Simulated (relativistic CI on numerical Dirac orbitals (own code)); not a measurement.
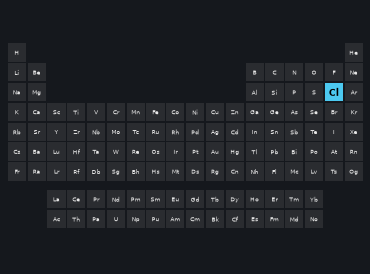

The place of chlorine in the periodic table.

## Run report: Cl³⁺, relativistic CI calculation

Cl³⁺. Level asked for: Dirac-Coulomb-Breit CI, KLI orbitals optimised for each configuration, model QED (radiative potential, 1s self-energy scaled to tabulated hydrogen-like ionisation energies), numerical settings as typed (relativistic CI on numerical Dirac orbitals, in-house).

**Input**
```
atom Cl  Z=17  charge=3  electrons=14
nucleus A=35  rms_radius_fm=3.3654
hamiltonian dirac-coulomb  breit=on  qed=on  c_scale=1
orbitals kli  potential=per-configuration
slater_scale 1
correlation none
mixing on
grid step=0.0125 r_max=25.7
scf mixing=0.4 start=green max_iterations=80 tolerance=2e-08 node_fill=0.05
configurations
  [Ne] 3s2 3p2
  [Ne] 3s 3p3
  [Ne] 3s2 3p 3d
  [Ne] 3p4
  [Ne] 3s2 2d2
end
```

Launched within a batch (the task file carries these settings):
```bash
python <driver script> task.json out
```

The program writes its results to a structured record and prints no log; tables and figures of this report are taken from that record.

**Outcome**

```tsv
quantity	value
outcome	refused by the program
hardware	1 CPU thread, shared host
```

**What went wrong**

This input holds a deliberate fault: configuration. The program refused the input; the driver noted: configuration [Ne] 3s2 2d2: l must be smaller than n.
